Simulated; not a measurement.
ZnHClO: geometry relaxation

The run: geometry relaxation of ZnHClO. Method and program: RKS PBE0-D4/def2-SVP.

It belongs to a series of runs on one base structure; here: start relaxed. Figures and captions count atoms from 1; the log counts them from 0 in places.

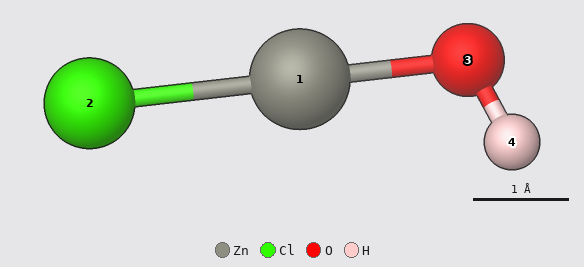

*The input geometry (ball-and-stick view, seen at a tilt; atoms are numbered from 1 in the order of the input). Sticks mark near contacts.*

Bond lengths as drawn: Cl–Zn 2.24 Å, H–O 1.01 Å and O–Zn 1.79 Å.

Key numbers:

- outcome: converged
- total energy: −62981.9566 eV
- mean-field energy: −62981.9078 eV
- largest force (length of the vector) at the end: 0.007 eV/Å
- hardware: 1 thread of Arm Neoverse V2, 24 GiB of memory available, shared host
- wall time: 15 s
- peak memory: 0.14 GiB

Input file:
```yaml
crystal:
  periodic: [false, false, false]
  atoms:
    - { symbol: Zn, position_ang: [0.0, 0.0, 0.0] }
    - { symbol: Cl, position_ang: [0.0, 0.0, 2.24] }
    - { symbol: O, position_ang: [0.0, 0.0, -1.79] }
    - { symbol: H, position_ang: [0.2547, -0.9174, -2.1271] }
basis:
  gaussian: { orbitals: def2-SVP }
hamiltonian:
  xc: pbe0
  dispersion: d4
relax:
  f_tol: 0.02
  max_steps: 40
output:
  orbitals: {}
```

Launch command:
```bash
dft run input.yaml --threads 1 --pin off --max-ram 2048MiB --backend cpu --events-out ev --progress --plain --runs-dir out
```

Output:
```
The last accepted step is kept in [file] (removed where the run ends without a failure and the disk answers)
Engine: dft, aarch64-unknown-linux-gnu
Functional definition: PBE0
  parameter a = 0.25
  parameter kappa = 0.804
  parameter beta = 0.06672455060314922
  exchange = (1 - a)*pbe_x(kappa = kappa, mu = beta*pi^2/3) + a*exact_x
  correlation = pbe_c(beta = beta)
676 factors; integrals over basis functions are off by at most 2.8e-4 eV
mean field evaluation 1: about -62975.3816 eV, gradient 5.9e1 eV
mean field evaluation 2: about -62943.2945 eV, gradient 1.4e2 eV
mean field evaluation 4: about -62981.4868 eV, gradient 9.7e0 eV
mean field evaluation 8: about -62981.7164 eV, gradient 4.3e-1 eV
mean field evaluation 16: about -62981.7169 eV, gradient 1.5e-5 eV
mean field -62981.71685347 eV, -2314.5354038240 hartree, gradient 1.5e-5 eV, S^2 0.000000; 0 other end points of the search recorded, 0 dependent functions left out
the calculation of the forces begins
reference -62981.71688265 eV, -2314.5354048963 hartree; 28, 28 occupied and 40, 40 virtual orbitals, 676 factors
relax step   1: F+E_penalty+E_count = -62981.76422439 eV  Δ(F+E_penalty+E_count) = +0.000e0 eV  max|allowed force component| = 1.880e0 eV/Å  Δτ_max = 0.0000 Å  (29 SCF iters, accepted)
these checks for a lower state are left out or cut short: starts, cluster_reference, orbital_swaps, neighbouring_geometries, increment
676 factors; integrals over basis functions are off by at most 4.2e-4 eV
mean field -62981.88691623 eV, -2314.5416535153 hartree, gradient 2.6e-5 eV, S^2 0.000000; 0 other end points of the search recorded, 0 dependent functions left out
the calculation of the forces begins
reference -62981.88694685 eV, -2314.5416546405 hartree; 28, 28 occupied and 40, 40 virtual orbitals, 676 factors
relax step   2: F+E_penalty+E_count = -62981.93525273 eV  Δ(F+E_penalty+E_count) = -1.710e-1 eV  max|allowed force component| = 6.101e-1 eV/Å  Δτ_max = 0.0811 Å  (31 SCF iters, accepted)
these checks for a lower state are left out or cut short: starts, cluster_reference, orbital_swaps, neighbouring_geometries, increment
676 factors; integrals over basis functions are off by at most 4.9e-4 eV
mean field evaluation 32: about -62981.9034 eV, gradient 2.5e-5 eV
mean field -62981.90338806 eV, -2314.5422588438 hartree, gradient 2.6e-5 eV, S^2 0.000000; 0 other end points of the search recorded, 0 dependent functions left out
the calculation of the forces begins
reference -62981.90341940 eV, -2314.5422599956 hartree; 28, 28 occupied and 40, 40 virtual orbitals, 676 factors
relax step   3: F+E_penalty+E_count = -62981.95219532 eV  Δ(F+E_penalty+E_count) = -1.694e-2 eV  max|allowed force component| = 2.432e-1 eV/Å  Δτ_max = 0.0346 Å  (32 SCF iters, accepted)
these checks for a lower state are left out or cut short: starts, cluster_reference, orbital_swaps, neighbouring_geometries, increment
676 factors; integrals over basis functions are off by at most 4.8e-4 eV
mean field -62981.90480748 eV, -2314.5423110067 hartree, gradient 2.6e-5 eV, S^2 0.000000; 0 other end points of the search recorded, 0 dependent functions left out
the calculation of the forces begins
reference -62981.90483884 eV, -2314.5423121590 hartree; 28, 28 occupied and 40, 40 virtual orbitals, 676 factors
relax step   4: F+E_penalty+E_count = -62981.95370759 eV  Δ(F+E_penalty+E_count) = -1.512e-3 eV  max|allowed force component| = 1.195e-1 eV/Å  Δτ_max = 0.0115 Å  (33 SCF iters, accepted)
these checks for a lower state are left out or cut short: starts, cluster_reference, orbital_swaps, neighbouring_geometries, increment
676 factors; integrals over basis functions are off by at most 4.8e-4 eV
mean field -62981.90692231 eV, -2314.5423887250 hartree, gradient 2.5e-5 eV, S^2 0.000000; 0 other end points of the search recorded, 0 dependent functions left out
the calculation of the forces begins
reference -62981.90695351 eV, -2314.5423898717 hartree; 28, 28 occupied and 40, 40 virtual orbitals, 676 factors
relax step   5: F+E_penalty+E_count = -62981.95574124 eV  Δ(F+E_penalty+E_count) = -2.034e-3 eV  max|allowed force component| = 1.815e-1 eV/Å  Δτ_max = 0.0382 Å  (32 SCF iters, accepted)
these checks for a lower state are left out or cut short: starts, cluster_reference, orbital_swaps, neighbouring_geometries, increment
676 factors; integrals over basis functions are off by at most 4.7e-4 eV
mean field -62981.90780363 eV, -2314.5424211130 hartree, gradient 2.2e-5 eV, S^2 0.000000; 0 other end points of the search recorded, 0 dependent functions left out
the calculation of the forces begins
reference -62981.90783473 eV, -2314.5424222558 hartree; 28, 28 occupied and 40, 40 virtual orbitals, 676 factors
relax step   6: F+E_penalty+E_count = -62981.95655881 eV  Δ(F+E_penalty+E_count) = -8.176e-4 eV  max|allowed force component| = 6.627e-3 eV/Å  Δτ_max = 0.0073 Å  (25 SCF iters, accepted)
676 factors; integrals over basis functions are off by at most 4.7e-4 eV
mean field evaluation 64: about -62981.8305 eV, gradient 1.6e0 eV
```

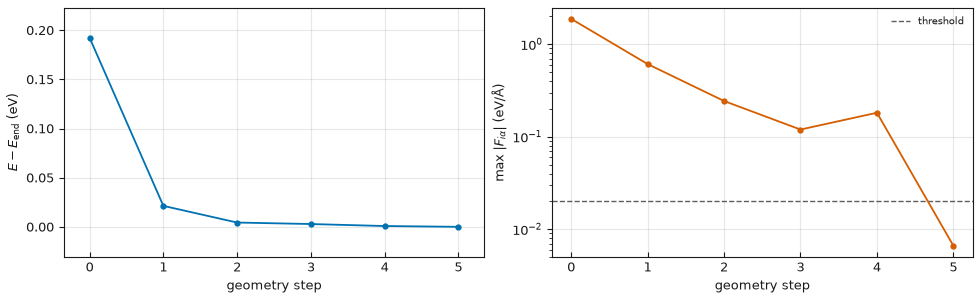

*Progress of the relaxation, step by step (the first geometry is step 0 here and step 1 in the log).*

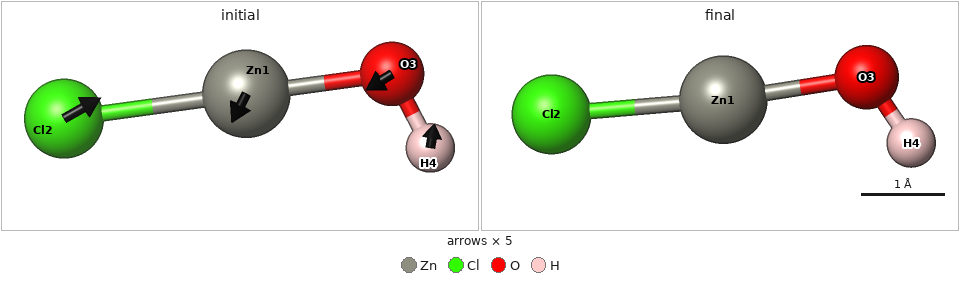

*Before (left) and after (right) the relaxation, at one scale (ball-and-stick view, seen on its broad side). The black arrows give the displacements, magnified 5 times.*

The energy falls by 0.192 eV in 5 geometry steps. Largest force component: 1.9 eV/Å at the start, 0.0066 eV/Å at the end. The largest move after the best rigid fit is that of Cl2, 0.11 Å. By element the largest moves are Cl 0.11 Å, Zn 0.08 Å, O 0.08 Å, H 0.06 Å. Among the contacts that change: Zn1–Cl2 2.240 → 2.099 Å, O3–H4 1.010 → 0.962 Å, Zn1–O3 1.790 → 1.767 Å. Among the angles that change: Zn1–O3–H4 109.5° → 115.1°, Cl2–Zn1–O3 180.0° → 176.0°. (Atoms are counted from 1 in the order of the input.)

```
mean field -62981.90780363 eV, -2314.5424211130 hartree, gradient 2.2e-5 eV, S^2 0.000000; 1 other end points of the search recorded, 0 dependent functions left out
the calculation of the forces begins
reference -62981.90783473 eV, -2314.5424222558 hartree; 28, 28 occupied and 40, 40 virtual orbitals, 676 factors
Total energy: -62981.95658990 eV, -2314.5442139754 hartree
Atom 0 at     0.017799    -0.064109     0.046220 Å, force     0.000474    -0.001709     0.005412 eV/Å
Atom 1 at    -0.010291     0.037067     2.142396 Å, force    -0.000041     0.000149    -0.002495 eV/Å
Atom 2 at     0.008154    -0.029371    -1.720075 Å, force    -0.001840     0.006627    -0.002834 eV/Å
Atom 3 at     0.239038    -0.860987    -2.145641 Å, force     0.001407    -0.005068    -0.000082 eV/Å
Dipole moment:     0.084795    -0.305422    -0.237312 e Å
```

Trajectory as extended XYZ (Å, eV, eV/Å), 6 frames, from step=1 to step=6:
```
4
Properties=species:S:1:pos:R:3:forces:R:3 step=1 energy=-62981.76422
Zn    0.0000    0.0000    0.0000    0.0078  -0.0283   1.3208
Cl    0.0000    0.0000    2.2400   -0.0082   0.0295  -1.6742
O     0.0000    0.0000   -1.7900    0.5219  -1.8797  -0.2625
H     0.2547   -0.9174   -2.1271   -0.5215   1.8785   0.6159
4
Properties=species:S:1:pos:R:3:forces:R:3 step=2 energy=-62981.93525
Zn    0.0066   -0.0237    0.0242   -0.0057   0.0207   0.3182
Cl   -0.0019    0.0069    2.1592   -0.0035   0.0127  -0.5375
O     0.0028   -0.0103   -1.7582    0.1694  -0.6101   0.1076
H     0.2472   -0.8903   -2.1023   -0.1601   0.5766   0.1116
4
Properties=species:S:1:pos:R:3:forces:R:3 step=3 energy=-62981.95219
Zn    0.0105   -0.0380    0.0367   -0.0047   0.0169  -0.2432
Cl   -0.0039    0.0139    2.1254   -0.0050   0.0179   0.1546
O     0.0048   -0.0172   -1.7380    0.0052  -0.0186   0.1994
H     0.2432   -0.8761   -2.1012    0.0045  -0.0162  -0.1108
4
Properties=species:S:1:pos:R:3:forces:R:3 step=4 energy=-62981.95371
Zn    0.0109   -0.0394    0.0345    0.0006  -0.0023   0.0578
Cl   -0.0046    0.0166    2.1251   -0.0055   0.0199   0.1195
O     0.0062   -0.0222   -1.7277   -0.0128   0.0463  -0.0676
H     0.2422   -0.8723   -2.1090    0.0177  -0.0639  -0.1097
4
Properties=species:S:1:pos:R:3:forces:R:3 step=5 energy=-62981.95574
Zn    0.0197   -0.0709    0.0480   -0.0034   0.0124  -0.1033
Cl   -0.0111    0.0401    2.1370    0.0002  -0.0006   0.1049
O     0.0082   -0.0295   -1.7184   -0.0471   0.1698   0.1013
H     0.2380   -0.8571   -2.1437    0.0504  -0.1815  -0.1028
4
Properties=species:S:1:pos:R:3:forces:R:3 step=6 energy=-62981.95656
Zn    0.0178   -0.0641    0.0462    0.0005  -0.0017   0.0054
Cl   -0.0103    0.0371    2.1424    0.0000   0.0001  -0.0025
O     0.0082   -0.0294   -1.7201   -0.0018   0.0066  -0.0028
H     0.2390   -0.8610   -2.1456    0.0014  -0.0051  -0.0001
```

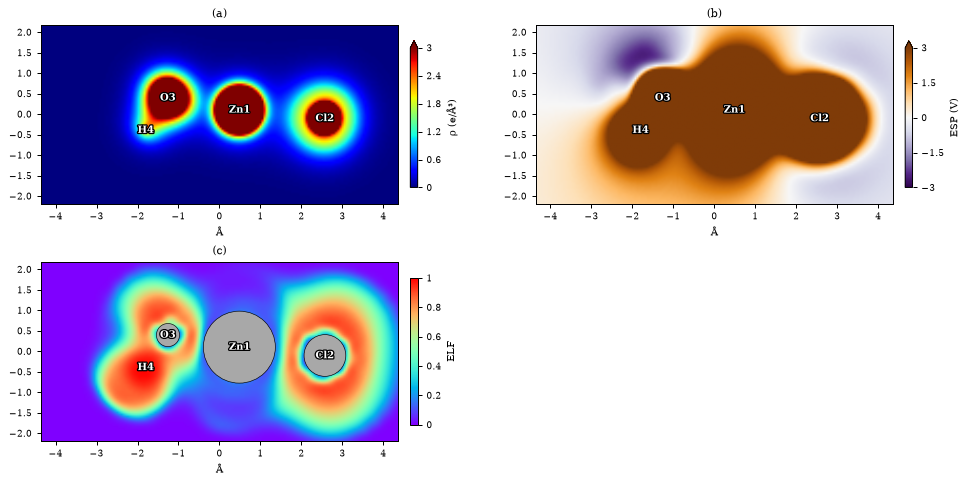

*(a) total electron density; (b) molecular electrostatic potential; (c) ELF on the molecular plane. Grey discs, where drawn, cover atomic cores.*

The section cuts through Zn, Cl, O and H sites. Zn–O (1.77 Å): ρ is about 0.87 e/Å³ halfway; the ELF peaks at about 0.85 in the valence shell of O, 0.6 Å from its nucleus, and is about 0.20 at the midpoint. O–H (0.96 Å): ρ is about 3.6 e/Å³ halfway, with its minimum of 2.4 e/Å³ about 0.8 Å from O; the ELF climbs to about 1 towards the hydrogen, as it does in any bond to H; a covalent bond by its length.

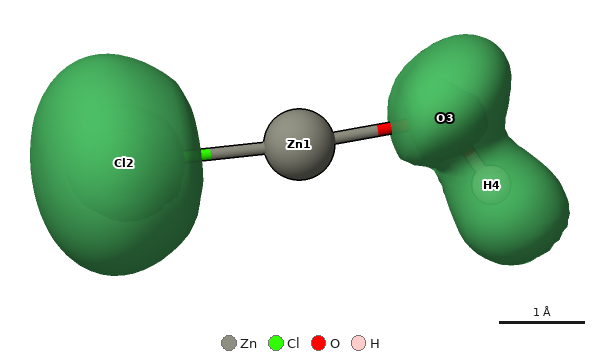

*Isosurface of the electron localisation function at 0.75 (green), seen face on. Only the valence region is drawn (cores and ρ < 0.01 e/Å³ removed).*

Values along some short contacts: Zn–O (1.77 Å): the ELF peaks at about 0.85 in the valence shell of O, 0.6 Å from its nucleus, and is about 0.20 at the midpoint. Zn–Cl (2.10 Å): the ELF peaks at about 0.80 in the valence shell of Cl, 0.8 Å from its nucleus, and is about 0.40 at the midpoint.
